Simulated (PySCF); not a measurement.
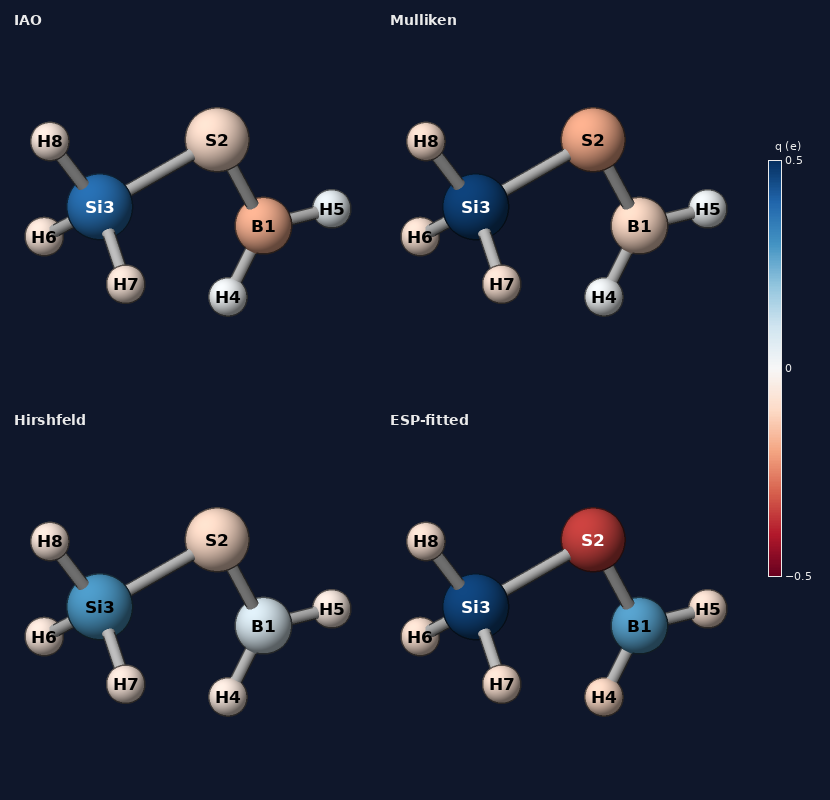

Atomic charges of one calculation by 4 schemes, on one colour scale. The geometry was computed by an optimisation with PBE0-D3(BJ)/def2-SVP. No frequency run is at hand to confirm it as a minimum. Level of theory: PBE0/6-31G (PySCF 2.14.0).

Which scheme gives the most polar picture (largest mean size of the charges)?

The ESP-fitted charges are the largest in size here, and the Hirshfeld charges the smallest.

On which atom do the schemes disagree most?

On B1 (from −0.18 to 0.28 e).

List the charges (e), one line for each set of equivalent atoms. Atoms whose distances differ by more than 0.02 Å in this geometry are listed apart.

| atom | IAO | Mulliken | Hirshfeld | ESP-fitted |
| --- | --- | --- | --- | --- |
| B1 | −0.18 | −0.10 | 0.08 | 0.28 |
| S2 | −0.09 | −0.19 | −0.10 | −0.34 |
| Si3 | 0.38 | 0.47 | 0.29 | 0.46 |
| H4 | 0.02 | 0.02 | −0.05 | −0.10 |
| H5 | 0.04 | 0.02 | −0.05 | −0.07 |
| H6 | −0.06 | −0.07 | −0.06 | −0.08 |
| H7 | −0.06 | −0.07 | −0.06 | −0.08 |
| H8 | −0.05 | −0.08 | −0.06 | −0.07 |

Timing: the PBE0/6-31G NMR shielding run behind this (8 atoms in its input) needed 4.2 s of wall time on one thread of Arm Neoverse N1, with a peak memory of 0.44 GiB. The host was shared with other jobs.
